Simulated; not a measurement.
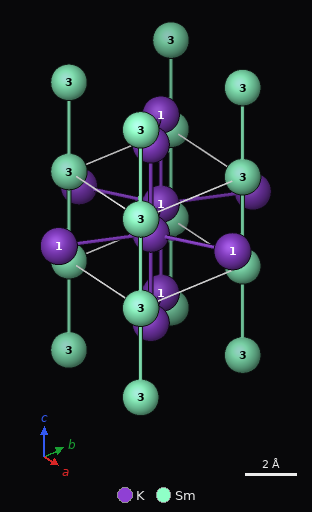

This is the input geometry for a relaxation of crystalline K2Sm (a generated structure, set up in P6/mmm) (coarse preliminary run). A ball-and-stick model of the cell of the calculation, seen slightly off an axis.

Method: DFT PBE, scalar-relativistic, plane waves, PAW; 4f electrons in the core of a trivalent norm-conserving potential.

Input
```yaml
crystal:
  lattice:
    - [6.8579716827, 0.0, 0.0]
    - [-3.4289858414, 5.9391776957, 0.0]
    - [0.0, 0.0, 3.6689682959]
  atoms:
    - { symbol: K, position: [0.3333333333, 0.6666666667, 0.5] }
    - { symbol: K, position: [0.6666666667, 0.3333333333, 0.5] }
    - { symbol: Sm, position: [0.0, 0.0, 0.0] }
basis:
  ecutwfc: 690
kpoints:
  mp_grid: { grid: [3, 3, 6] }
hamiltonian:
  xc: pbe
  pseudopotentials:
    kind: paw
    paw: { Sm: "pseudopotentials/pbe/nc/lanthanide_3plus/Sm.nc.paw" }
scf:
  occupations: { method: gaussian, width: 0.1 }
  lower_state_search: "off"
output:
  forces: true
  stress: true
  eigenvalues: true
relax:
  adjacent_minimum: "off"
  f_tol: 0.04
  max_steps: 70
  cell: { stress_tol: 0.4 }
```

Run as
```bash
dft run input.yaml --threads 1 --pin off --max-ram 2560MiB --backend cpu --events-out ev --progress --plain --runs-dir out
```

**Where does the relaxation end?**

Over 1 accepted move (2 points after the start) the energy falls by 0.8 meV per atom. All forces vanish by symmetry, so only the cell relaxes. The pressure goes from 0.29 to 0.19 GPa. The SCF was repeated once at an unchanged geometry on a basis and grid sized afresh for the cell, which shifted the energy by less than 0.05 meV per atom at most. The atoms keep their places relative to the cell (all moves are under 0.005 Å). The volume changes by +0.9 %, with a = b 6.858 → 6.873 Å (+0.2 %), c 3.669 → 3.687 Å (+0.5 %). Among the contacts that change: Sm3–Sm3 3.669 → 3.687 Å, K1–K1 3.669 → 3.687 Å, K1–K2 3.959 → 3.968 Å. The space group stays P6/mmm (No. 191). The run took 15 s on 1 thread of Arm Neoverse V1, with other jobs on the host, peak memory 0.4 GiB.

History of the run:

| step | E − E(0), meV/atom | pressure, GPa | volume, Å³/atom | note |
| --- | --- | --- | --- | --- |
| 0 | 0.00 | 0.29 | 49.813 |  |
| 1 | -0.78 | 0.19 | 50.265 |  |
| 2 | -0.79 | 0.19 | 50.265 | same geometry, new basis |

The structure at the end:

```xyz
3
Lattice="6.8725 0.0000 0.0000 -3.4363 5.9518 0.0000 0.0000 0.0000 3.6866" Properties=species:S:1:pos:R:3 pbc="T T T"
K     0.0000    3.9679    1.8433
K     3.4363    1.9839    1.8433
Sm    0.0000    0.0000    0.0000
```
